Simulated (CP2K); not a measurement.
# C4H10O (2-methyl-1-propanol): HF/3-21G

What is the energy change on altering one bond length of C4H10O (2-methyl-1-propanol) at HF/3-21G? 

Program for the calculation: CP2K 2026.2.

4 further runs of the same task are left out: 3 that didn't finish, 1 set aside as unsound or not needed.

## Step 1: Starting point

The species is C4H10O (15 atoms), meant as a singlet with charge 0. As SMILES, `CC(C)CO`. The coordinates come from a PBE0-D4/def2-TZVP relaxation. This is one conformer, not always the lowest.

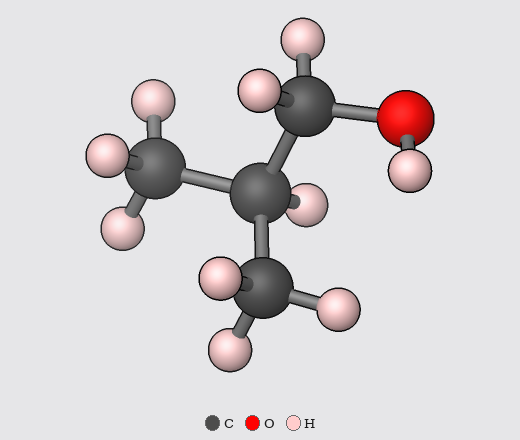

The structure, seen from a chosen angle (carbon dark grey, oxygen red, hydrogen pink).

## Step 2: The energy at HF/3-21G

Input file molecule.xyz:

```xyz
15

C     -0.894400    -0.093100     1.101200
C      0.344700     0.123400     0.245900
C      1.128800    -1.169000     0.078800
C     -0.012300     0.687300    -1.122400
O     -0.647600     1.946300    -1.078300
H     -1.432100     0.840900     1.285900
H     -0.631200    -0.507000     2.077500
H     -1.582400    -0.796400     0.619200
H      0.983900     0.863600     0.742600
H      2.031500    -1.015500    -0.518300
H      0.523400    -1.931600    -0.421700
H      1.433000    -1.573600     1.046800
H      0.899800     0.836400    -1.706300
H     -0.629200    -0.045900    -1.666100
H     -1.515900     1.834100    -0.684800
```

Input file qs.inp:

```
&FORCE_EVAL
  METHOD Quickstep
  &DFT
    BASIS_SET_FILE_NAME ./3_21g.basis
    POTENTIAL_FILE_NAME POTENTIAL
    &QS
      METHOD GAPW
      EPS_DEFAULT 1.0E-10
    &END QS
    &MGRID
      CUTOFF 280
      REL_CUTOFF 50
      NGRIDS 4
    &END MGRID
    &POISSON
      PERIODIC NONE
      POISSON_SOLVER MULTIPOLE
    &END POISSON
    &SCF
      SCF_GUESS ATOMIC
      EPS_SCF 1.0E-07
      MAX_SCF 100
      ADDED_MOS 5
      &DIAGONALIZATION
        ALGORITHM STANDARD
      &END DIAGONALIZATION
      &MIXING
        METHOD DIRECT_P_MIXING
        ALPHA 0.4
      &END MIXING
    &END SCF
    &XC
      &XC_FUNCTIONAL NONE
      &END XC_FUNCTIONAL
      &HF
        FRACTION 1
        &SCREENING
          EPS_SCHWARZ 1.0E-10
        &END SCREENING
        &MEMORY
          MAX_MEMORY 1050
        &END MEMORY
      &END HF
    &END XC
    &PRINT
      &MOMENTS
        PERIODIC F
        REFERENCE COM
        MAX_MOMENT 1
      &END MOMENTS
      &MO ON
        ENERGIES T
        OCCUPATION_NUMBERS T
        NDIGITS 6
        &EACH
          QS_SCF 0
        &END EACH
        ADD_LAST NUMERIC
      &END MO
      &LOWDIN ON
      &END LOWDIN
      &HIRSHFELD OFF
      &END HIRSHFELD
      &MO_MOLDEN ON
        NDIGITS 8
      &END MO_MOLDEN
    &END PRINT
  &END DFT
  &SUBSYS
    &CELL
      ABC 10.6 10.9 10.8
      PERIODIC NONE
    &END CELL
    &TOPOLOGY
      COORD_FILE_NAME molecule.xyz
      COORD_FILE_FORMAT XYZ
      &CENTER_COORDINATES
      &END CENTER_COORDINATES
    &END TOPOLOGY
    &KIND C
      BASIS_SET 3-21G
      POTENTIAL ALL
      LEBEDEV_GRID 194
      RADIAL_GRID 100
    &END KIND
    &KIND O
      BASIS_SET 3-21G
      POTENTIAL ALL
      LEBEDEV_GRID 194
      RADIAL_GRID 100
    &END KIND
    &KIND H
      BASIS_SET 3-21G
      POTENTIAL ALL
      LEBEDEV_GRID 194
      RADIAL_GRID 100
    &END KIND
  &END SUBSYS
&END FORCE_EVAL

&GLOBAL
  PROJECT qs
  RUN_TYPE ENERGY
  PRINT_LEVEL MEDIUM
&END GLOBAL
```

The run is started by

```
$ OMP_NUM_THREADS=1 cp2k.psmp -i qs.inp -o qs.out
```

The log of the run:

```text
CP2K| version string:                                       CP2K version 2026.2
[...]
 GLOBAL| Method name                                                        CP2K
[...]
 GLOBAL| Run type                                                         ENERGY
[...]
 DFT| Spin restricted Kohn-Sham (RKS) calculation                            RKS
 DFT| Multiplicity                                                             1
[...]
 DFT| Charge                                                                   0
[...]
 QS| Method:                                                                GAPW
[...]
 QS| Density cutoff [a.u.]:                                                140.0
[...]
 QS| Relative density cutoff [a.u.]:                                        25.0
[...]
                             - Atoms:                                         15
[...]
                             - Spherical basis functions:                     65
[...]
 Number of electrons:                                                         42
[...]
     1 P_Mix/Diag. 0.40E+00    1.4     0.51227175      -232.6349023342 -2.33E+02
[...]
    16 DIIS/Diag.  0.98E-07    0.9     0.00000003      -230.8640713532 -5.12E-13
  *** SCF run converged in    16 steps ***
[...]
  Overlap energy of the core charge distribution:               0.00000725448204
  Self energy of the core charge distribution:               -203.46584629276731
  Core Hamiltonian energy:                                    -29.60094267033613
  Hartree energy:                                              74.28523142017971
  Exchange-correlation energy:                                  0.00000000000000
  Hartree-Fock Exchange energy:                               -32.47109604554837
[...]
                     Mulliken Population Analysis
 #  Atom  Element  Kind  Atomic population                           Net charge
       1     C        1          6.564010                             -0.564010
       2     C        1          6.372351                             -0.372351
       3     C        1          6.556582                             -0.556582
       4     C        1          6.007752                             -0.007752
       5     O        2          8.686560                             -0.686560
       6     H        3          0.809367                              0.190633
       7     H        3          0.789622                              0.210378
       8     H        3          0.808359                              0.191641
       9     H        3          0.767186                              0.232814
      10     H        3          0.798598                              0.201402
      11     H        3          0.805933                              0.194067
      12     H        3          0.794946                              0.205054
[...]
  Dipole moment [Debye]
    X= -0.6235550E+00 Y= -0.1741288E+01 Z=  0.8471015E+00  Total=      2.0343270
 ENERGY| Total FORCE_EVAL ( QS ) energy [hartree]           -230.864071353181544
[...]
```

Run time: 16 s. Hardware: 1 thread of Intel Xeon at 2.70GHz, shared host; peak memory 0.7 GiB.

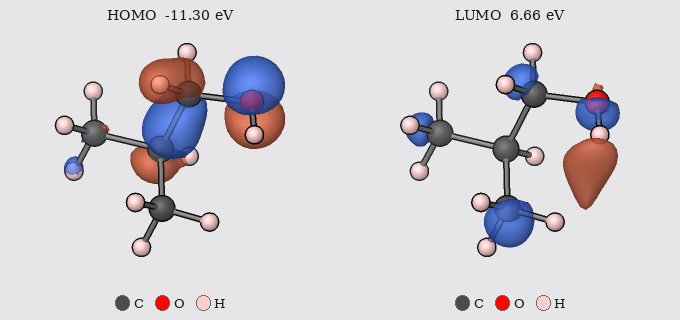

Frontier orbitals of this run, surfaces at ±0.2 Å^-3/2.

## Step 3: The distorted shape

Input file mol.inp:

```
&FORCE_EVAL
    METHOD QUICKSTEP
    &DFT
        BASIS_SET_FILE_NAME ./3_21g.basis
        POTENTIAL_FILE_NAME POTENTIAL
        &QS
            METHOD GAPW
            EPS_DEFAULT 1.0E-10
        &END QS
        # plane-wave cutoff in Ry
        &MGRID
            CUTOFF 280
            REL_CUTOFF 50
            NGRIDS 4
        &END MGRID
        # isolated system
        &POISSON
            PERIODIC NONE
            POISSON_SOLVER MULTIPOLE
        &END POISSON
        &SCF
            SCF_GUESS ATOMIC
            EPS_SCF 1.0E-06
            MAX_SCF 40
            &OT
                MINIMIZER CG
                PRECONDITIONER FULL_SINGLE_INVERSE
                LINESEARCH 3PNT
            &END OT
            &OUTER_SCF
                EPS_SCF 1.0E-06
                MAX_SCF 10
            &END OUTER_SCF
        &END SCF
        # exchange and correlation
        &XC
            &XC_FUNCTIONAL NONE
            &END XC_FUNCTIONAL
            &HF
                FRACTION 1
                &SCREENING
                    EPS_SCHWARZ 1.0E-10
                &END SCREENING
                &MEMORY
                    MAX_MEMORY 1050
                &END MEMORY
            &END HF
        &END XC
        &PRINT
            &MOMENTS
                PERIODIC F
                REFERENCE COM
                MAX_MOMENT 1
            &END MOMENTS
            &MO_CUBES
                NLUMO 5
                NHOMO -1
                WRITE_CUBE F
            &END MO_CUBES
            &LOWDIN ON
            &END LOWDIN
            &HIRSHFELD OFF
            &END HIRSHFELD
        &END PRINT
    &END DFT
    # atoms, cell and kinds
    &SUBSYS
        # box in angstrom
        &CELL
            ABC 10.6 10.9 10.8
            PERIODIC NONE
        &END CELL
        &COORD
            UNIT bohr
            C     -3.1396949    -1.8544979     0.9545914
            C     -0.7981353    -1.4453721    -0.6616914
            C      0.6835990    -3.8876542    -0.9774646
            C     -1.4727675    -0.3797556    -3.2474036
            O     -2.6733105     1.9994096    -3.1640667
            H     -4.1558007    -0.0894936     1.3036238
            H     -2.6423190    -2.6366555     2.7995310
            H     -4.4398265    -3.1835422     0.0437434
            H      1.8593015     1.6319675     1.4033106
            H      2.3894547    -3.5975812    -2.1058201
            H     -0.4604412    -5.3287593    -1.9232725
            H      1.2584537    -4.6522374     0.8517903
            H      0.2508517    -0.0979974    -4.3508147
            H     -2.6385396    -1.7653028    -4.2748477
            H     -4.3141597     1.7873823    -2.4204595
        &END COORD
        &TOPOLOGY
            &CENTER_COORDINATES
            &END CENTER_COORDINATES
        &END TOPOLOGY
        &KIND C
            BASIS_SET 3-21G
            POTENTIAL ALL
            LEBEDEV_GRID 194
            RADIAL_GRID 100
        &END KIND
        &KIND O
            BASIS_SET 3-21G
            POTENTIAL ALL
            LEBEDEV_GRID 194
            RADIAL_GRID 100
        &END KIND
        &KIND H
            BASIS_SET 3-21G
            POTENTIAL ALL
            LEBEDEV_GRID 194
            RADIAL_GRID 100
        &END KIND
    &END SUBSYS
&END FORCE_EVAL

&GLOBAL
    PROJECT mol
    RUN_TYPE ENERGY
    PRINT_LEVEL MEDIUM
&END GLOBAL
```

The run is started by

```
$ OMP_NUM_THREADS=1 cp2k.psmp -i mol.inp > mol.out 2>&1
```

The log of the run:

```text
CP2K| version string:                                       CP2K version 2026.2
[...]
 GLOBAL| Method name                                                        CP2K
[...]
 GLOBAL| Run type                                                         ENERGY
[...]
 DFT| Spin restricted Kohn-Sham (RKS) calculation                            RKS
 DFT| Multiplicity                                                             1
[...]
 DFT| Charge                                                                   0
[...]
 QS| Method:                                                                GAPW
[...]
 QS| Density cutoff [a.u.]:                                                140.0
[...]
 QS| Relative density cutoff [a.u.]:                                        25.0
[...]
                             - Atoms:                                         15
[...]
                             - Spherical basis functions:                     65
[...]
 Number of electrons:                                                         42
[...]
     1 OT CG       0.64E-01    1.6     0.51009364      -216.9538381792 -2.17E+02
[...]
    37 OT CG       0.99E-02    0.7     0.00000078      -230.6571023475 -2.36E-11
  *** SCF run converged in    37 steps ***
[...]
  Overlap energy of the core charge distribution:               0.00000652053023
  Self energy of the core charge distribution:               -203.46584629276731
  Core Hamiltonian energy:                                    -30.06748249052542
  Hartree energy:                                              74.73889489228513
  Exchange-correlation energy:                                  0.00000000000000
  Hartree-Fock Exchange energy:                               -32.20763686160726
[...]
                     Mulliken Population Analysis
 #  Atom  Element  Kind  Atomic population                           Net charge
       1     C        1          6.613146                             -0.613146
       2     C        1          6.032820                             -0.032820
       3     C        1          6.605031                             -0.605031
       4     C        1          6.055392                             -0.055392
       5     O        2          8.669125                             -0.669125
       6     H        3          0.778236                              0.221764
       7     H        3          0.761881                              0.238119
       8     H        3          0.791184                              0.208816
       9     H        3          1.178919                             -0.178919
      10     H        3          0.769413                              0.230587
      11     H        3          0.789417                              0.210583
      12     H        3          0.766261                              0.233739
[...]
  Dipole moment [Debye]
    X= -0.2207927E+01 Y= -0.3588192E+01 Z= -0.3658820E+00  Total=      4.2289399
[...]
 HOMO - LUMO gap [eV] :    9.208018
 ENERGY| Total FORCE_EVAL ( QS ) energy [hartree]           -230.657102347535755
[...]
```

Run time: 2.2 min. Hardware: 1 thread of Intel Xeon at 2.70GHz, shared host; peak memory 0.7 GiB.

## Step 4: Summary of results

At HF/3-21G:

```
                                                         quantity          value
                                        first shape: total energy  -230.86407 Eh
                                       first shape: dipole moment         2.03 D
                                         first shape: HOMO energy      -11.30 eV
                                         first shape: LUMO energy        6.66 eV
                                       first shape: HOMO–LUMO gap       17.96 eV
                                    distorted shape: total energy  -230.65710 Eh
                                   distorted shape: dipole moment         4.23 D
                                     distorted shape: HOMO energy       -7.93 eV
                                     distorted shape: LUMO energy        1.28 eV
                                   distorted shape: HOMO–LUMO gap        9.21 eV
energy change with the C2–H9 bond stretched from 1.097 to 2.413 Å       5.632 eV
```

One bond (distorted shape) is far stretched, which a spin-restricted single reference describes badly; a broken-symmetry solution may lie lower. With the C2–H9 bond stretched from 1.097 to 2.413 Å the energy rises by 5.63 eV (130 kcal/mol). The first shape isn't relaxed at this level, so the change isn't measured from a minimum. A restricted reference can't describe the breaking bond well at this length.
